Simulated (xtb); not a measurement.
**Geometry relaxation of C2H5NSi (part 1 of 3)**

C2H5NSi, SMILES [SiH3]C1=NC1, computed with GFN2-xTB (xtb 6.7.1).

The geometry: force field.

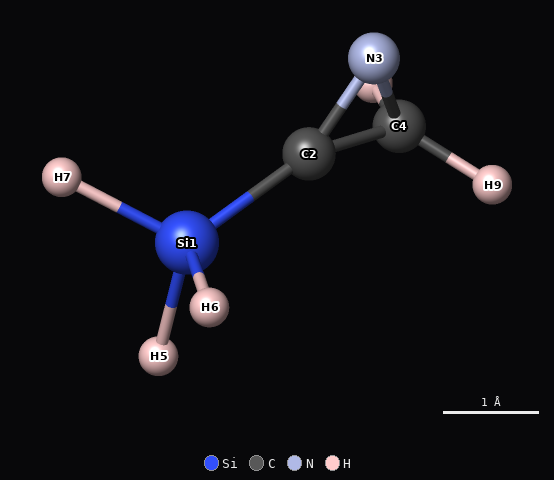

The input geometry (ball-and-stick view, seen at a tilt; atoms are numbered from 1 in the order of the input). Bond lengths as drawn: C–C 1.39 Å, C–H 1.07 to 1.16 Å, C–N 1.24 to 1.44 Å, C–Si 1.68 Å and H–Si 1.49 to 1.55 Å.

Input file (mol.coord):
```
$coord
     -0.516462149860      2.060557366292     -1.368917604679  si
      0.640995101473     -0.217318504332      0.523076191296  c
      2.412424370697     -0.756268395075      1.961157772137  n
      0.533658657594     -2.661490273923      1.484001925669  c
     -3.005042483380      1.305233834279     -2.637679724753  h
     -1.255723009814      4.534964753877     -0.006614041436  h
      1.125898825052      2.895438368152     -3.510166276492  h
      1.050687725292     -4.249427136446      0.354890566205  h
     -0.819007302413     -2.999373305006      3.167936875323  h
$end
```

Command:
```bash
xtb mol.coord --gfn2 --json --ohess > run.log
```

What the program printed:
```
* xtb version 6.7.1
   ID    Z sym.   atoms
    1   14 si     1
    2    6 c      2, 4
    3    7 n      3
    4    1 h      5-9

           -------------------------------------------------
          |                Calculation Setup                |
           -------------------------------------------------

          program call               : xtb mol.coord --gfn2 --json --ohess
          coordinate file            : mol.coord
          omp threads                :                     1

           -------------------------------------------------
          |                 G F N 2 - x T B                 |
           -------------------------------------------------

      * Hamiltonian:
        H0-scaling (s, p, d)           1.850000    2.230000    2.230000
        zeta-weighting                 0.500000
      * Dispersion:
        s8                             2.700000
        a1                             0.520000
        a2                             5.000000
        s9                             5.000000
      * Repulsion:
        kExp                           1.500000    1.000000
        rExp                           1.000000
      * Coulomb:
        alpha                          2.000000
        third order                    shell-resolved
        anisotropic                    true
        a3                             3.000000
        a5                             4.000000
        cn-shift                       1.200000
        cn-exp                         4.000000
        max-rad                        5.000000

          ...................................................
          :                      SETUP                      :
          :.................................................:
          :  # basis functions                  27          :
          :  # atomic orbitals                  26          :
          :  # shells                           14          :
          :  # electrons                        22          :
          :  max. iterations                   250          :
          :  Hamiltonian                  GFN2-xTB          :
          :  restarted?                      false          :
          :  GBSA solvation                  false          :
          :  PC potential                    false          :
          :  electronic temp.          300.0000000     K    :
          :  accuracy                    1.0000000          :
          :  -> integral cutoff          0.2500000E+02      :
          :  -> integral neglect         0.1000000E-07      :
          :  -> SCF convergence          0.1000000E-05 Eh   :
          :  -> wf. convergence          0.1000000E-03 e    :
          :  Broyden damping             0.4000000          :
          :  net charge                          0          :
          :  unpaired electrons                  0          :
          ...................................................

 iter      E             dE          RMSdq      gap      omega  full diag
   1    -11.4879068 -0.114879E+02  0.532E+00    3.60       0.0  T
   2    -11.5513215 -0.634146E-01  0.268E+00    3.11       1.0  T
   3    -11.5543035 -0.298198E-02  0.188E+00    3.15       1.0  T
   4    -11.5551765 -0.873020E-03  0.104E+00    3.07       1.0  T
   5    -11.5541352  0.104130E-02  0.493E-01    2.97       1.0  T
   6    -11.5554573 -0.132212E-02  0.185E-01    3.04       1.0  T
   7    -11.5555051 -0.477676E-04  0.829E-02    3.02       1.0  T
   8    -11.5555067 -0.164226E-05  0.159E-02    3.02       2.1  T
   9    -11.5555068 -0.128137E-06  0.863E-03    3.02       3.9  T
  10    -11.5555070 -0.207709E-06  0.266E-03    3.02      12.5  T
  11    -11.5555071 -0.142555E-07  0.486E-04    3.02      68.6  T
  12    -11.5555071 -0.131125E-09  0.337E-04    3.02      99.0  T

   *** convergence criteria satisfied after 12 iterations ***

         #    Occupation            Energy/Eh            Energy/eV
      -------------------------------------------------------------
         1        2.0000           -0.7520033             -20.4631
       ...           ...                  ...                  ...
         5        2.0000           -0.5389281             -14.6650
         6        2.0000           -0.5049075             -13.7392
         7        2.0000           -0.4472882             -12.1713
         8        2.0000           -0.4452706             -12.1164
         9        2.0000           -0.4361882             -11.8693
        10        2.0000           -0.4269775             -11.6186
        11        2.0000           -0.4077813             -11.0963 (HOMO)
        12                         -0.2967046              -8.0737 (LUMO)
        13                         -0.2100710              -5.7163
        14                         -0.1741790              -4.7397
        15                         -0.1674664              -4.5570
        16                         -0.1151019              -3.1321
       ...                                ...                  ...
        26                          1.0166659              27.6649
      -------------------------------------------------------------
                  HL-Gap            0.1110767 Eh            3.0225 eV
             Fermi-level           -0.3522430 Eh           -9.5850 eV

 SCC (total)                   0 d,  0 h,  0 min,  0.004 sec
 SCC setup                      ...        0 min,  0.000 sec (  2.364%)
 Dispersion                     ...        0 min,  0.000 sec (  1.423%)
 classical contributions        ...        0 min,  0.000 sec (  0.210%)
 integral evaluation            ...        0 min,  0.000 sec ( 13.184%)
 iterations                     ...        0 min,  0.002 sec ( 57.953%)
 molecular gradient             ...        0 min,  0.001 sec ( 22.020%)
 printout                       ...        0 min,  0.000 sec (  2.537%)

         :::::::::::::::::::::::::::::::::::::::::::::::::::::
         ::                     SUMMARY                     ::
         :::::::::::::::::::::::::::::::::::::::::::::::::::::
         :: total energy             -11.356902430924 Eh    ::
         :: gradient norm              0.216507197465 Eh/a0 ::
         :: HOMO-LUMO gap              3.022549986235 eV    ::
         ::.................................................::
         :: SCC energy               -11.555504829653 Eh    ::
         :: -> isotropic ES            0.019480808308 Eh    ::
         :: -> anisotropic ES          0.003045322689 Eh    ::
         :: -> anisotropic XC          0.013402753415 Eh    ::
         :: -> dispersion             -0.004800674074 Eh    ::
         :: repulsion energy           0.198602398729 Eh    ::
         :: add. restraining           0.000000000000 Eh    ::
         :: total charge               0.000000000000 e     ::
         :::::::::::::::::::::::::::::::::::::::::::::::::::::

      -----------------------------------------------------------
     |                   =====================                   |
     |                        A N C O P T                        |
     |                   =====================                   |
     |               Approximate Normal Coordinate               |
     |                Rational Function Optimizer                |
      -----------------------------------------------------------

          ...................................................
          :                      SETUP                      :
          :.................................................:
          :   optimization level            normal          :
          :   max. optcycles                   200          :
          :   ANC micro-cycles                  20          :
          :   degrees of freedom                21          :
          :.................................................:
          :   RF solver                   davidson          :
          :   write xtbopt.log                true          :
          :   linear?                        false          :
          :   energy convergence         0.5000000E-05 Eh   :
          :   grad. convergence          0.1000000E-02 Eh/α :
          :   maximum RF displ.          1.0000000          :
          :   Hlow (freq-cutoff)         0.1000000E-01      :
          :   Hmax (freq-cutoff)         5.0000000          :
          :   S6 in model hess.         20.0000000          :
          ...................................................

generating ANC from exact Hessian ...
Using Lindh-Hessian (1995)
 Shifting diagonal of input Hessian by    7.7384014431512854E-003
 Lowest  eigenvalues of input Hessian
    0.000000    0.000000    0.000000    0.000000    0.000000    0.000000
    0.010000    0.020079    0.020609    0.021698    0.022190    0.030696
    0.044282    0.067293    0.138479    0.177907    0.201199    0.240692
 Highest eigenvalues
    0.554292    0.719218    1.182029    1.470601    1.640042    2.560940

........................................................................
.............................. CYCLE    1 ..............................
........................................................................

 iter      E             dE          RMSdq      gap      omega  full diag
   1    -11.5555071 -0.115555E+02  0.262E-05    3.02       0.0  T
   2    -11.5555071 -0.902389E-12  0.120E-05    3.02    2776.6  T
   3    -11.5555071 -0.284217E-13  0.951E-06    3.02    3506.1  T
     SCC iter.                  ...        0 min,  0.001 sec
     gradient                   ...        0 min,  0.001 sec
 * total energy  :   -11.3569024 Eh     change       -0.2679137E-09 Eh
   gradient norm :     0.2165084 Eh/α   predicted     0.0000000E+00 (-100.00%)
   displ. norm   :     0.2841119 α      lambda       -0.5172601E-01
   maximum displ.:     0.1975320 α      in ANC's #17, #9, #8, ...

........................................................................
.............................. CYCLE    2 ..............................
........................................................................

 iter      E             dE          RMSdq      gap      omega  full diag
   1    -11.5491877 -0.115492E+02  0.108E+00    3.12       0.0  T
   2    -11.5494780 -0.290363E-03  0.745E-01    3.11       1.0  T
   3    -11.5491724  0.305670E-03  0.283E-01    3.08       1.0  T
   4    -11.5493853 -0.212988E-03  0.188E-01    3.12       1.0  T
   5    -11.5495548 -0.169497E-03  0.502E-02    3.10       1.0  T
   6    -11.5495559 -0.101375E-05  0.257E-02    3.11       1.3  T
   7    -11.5495565 -0.688946E-06  0.499E-03    3.11       6.7  T
   8    -11.5495566 -0.192063E-07  0.281E-03    3.11      11.8  T
   9    -11.5495566 -0.440016E-08  0.684E-04    3.11      48.7  T
  10    -11.5495566 -0.178467E-09  0.211E-04    3.11     157.7  T
     SCC iter.                  ...        0 min,  0.001 sec
     gradient                   ...        0 min,  0.001 sec
 * total energy  :   -11.3882505 Eh     change       -0.3134809E-01 Eh
   gradient norm :     0.0625204 Eh/α   predicted    -0.2795066E-01 ( -10.84%)
   displ. norm   :     0.1246959 α      lambda       -0.5924576E-02
   maximum displ.:     0.0703372 α      in ANC's #17, #9, #11, ...

........................................................................
.............................. CYCLE    3 ..............................
........................................................................

 iter      E             dE          RMSdq      gap      omega  full diag
   1    -11.5497053 -0.115497E+02  0.377E-01    3.15       0.0  T
   2    -11.5497707 -0.653428E-04  0.271E-01    3.14       1.0  T
   3    -11.5497563  0.144303E-04  0.120E-01    3.13       1.0  T
   4    -11.5497566 -0.314697E-06  0.820E-02    3.14       1.0  T
   5    -11.5497823 -0.257151E-04  0.259E-02    3.13       1.3  T
   6    -11.5497841 -0.179893E-05  0.114E-02    3.14       2.9  T
   7    -11.5497842 -0.135954E-06  0.193E-03    3.14      17.3  T
   8    -11.5497842 -0.366265E-08  0.139E-03    3.14      24.0  T
   9    -11.5497842 -0.945157E-09  0.190E-04    3.14     175.4  T
  10    -11.5497842 -0.975042E-11  0.652E-05    3.14     511.2  T
     SCC iter.                  ...        0 min,  0.001 sec
     gradient                   ...        0 min,  0.001 sec
 * total energy  :   -11.3918089 Eh     change       -0.3558361E-02 Eh
   gradient norm :     0.0192781 Eh/α   predicted    -0.3008349E-02 ( -15.46%)
   displ. norm   :     0.0616903 α      lambda       -0.6997430E-03
   maximum displ.:     0.0244014 α      in ANC's #17, #9, #8, ...

........................................................................
.............................. CYCLE    4 ..............................
........................................................................

 iter      E             dE          RMSdq      gap      omega  full diag
   1    -11.5466816 -0.115467E+02  0.190E-01    3.16       0.0  T
   2    -11.5466891 -0.754064E-05  0.123E-01    3.15       1.0  T
   3    -11.5466867  0.242095E-05  0.364E-02    3.16       1.0  T
   4    -11.5466895 -0.280601E-05  0.181E-02    3.16       1.8  T
   5    -11.5466904 -0.947766E-06  0.827E-03    3.15       4.0  T
   6    -11.5466907 -0.295244E-06  0.292E-03    3.16      11.4  T
   7    -11.5466907 -0.994134E-08  0.688E-04    3.16      48.4  T
   8    -11.5466907 -0.392625E-09  0.539E-04    3.16      61.8  T
     SCC iter.                  ...        0 min,  0.001 sec
     gradient                   ...        0 min,  0.001 sec
 * total energy  :   -11.3922131 Eh     change       -0.4041730E-03 Eh
   gradient norm :     0.0070710 Eh/α   predicted    -0.3512035E-03 ( -13.11%)
   displ. norm   :     0.0351820 α      lambda       -0.9949923E-04
   maximum displ.:     0.0206277 α      in ANC's #6, #2, #17, ...

........................................................................
.............................. CYCLE    5 ..............................
........................................................................

 iter      E             dE          RMSdq      gap      omega  full diag
   1    -11.5461994 -0.115462E+02  0.976E-02    3.17       0.0  T
   2    -11.5462001 -0.751184E-06  0.679E-02    3.17       1.0  T
   3    -11.5461998  0.331543E-06  0.140E-02    3.17       2.4  T
   4    -11.5462002 -0.415095E-06  0.800E-03    3.17       4.2  T
   5    -11.5462003 -0.131700E-06  0.366E-03    3.16       9.1  T
   6    -11.5462004 -0.768931E-07  0.957E-04    3.17      34.8  T
   7    -11.5462004 -0.138926E-08  0.504E-04    3.17      66.1  T
     SCC iter.                  ...        0 min,  0.001 sec
     gradient                   ...        0 min,  0.001 sec
 * total energy  :   -11.3922670 Eh     change       -0.5389372E-04 Eh
   gradient norm :     0.0027436 Eh/α   predicted    -0.4980960E-04 (  -7.58%)
   displ. norm   :     0.0157432 α      lambda       -0.2096712E-04
   maximum displ.:     0.0075092 α      in ANC's #2, #11, #4, ...

........................................................................
.............................. CYCLE    6 ..............................
........................................................................
```

Time and hardware: the xtb run behind this (9 atoms in its input) took 0.17 s (wall time) on one thread of Arm Neoverse V2. The host was shared with other jobs.
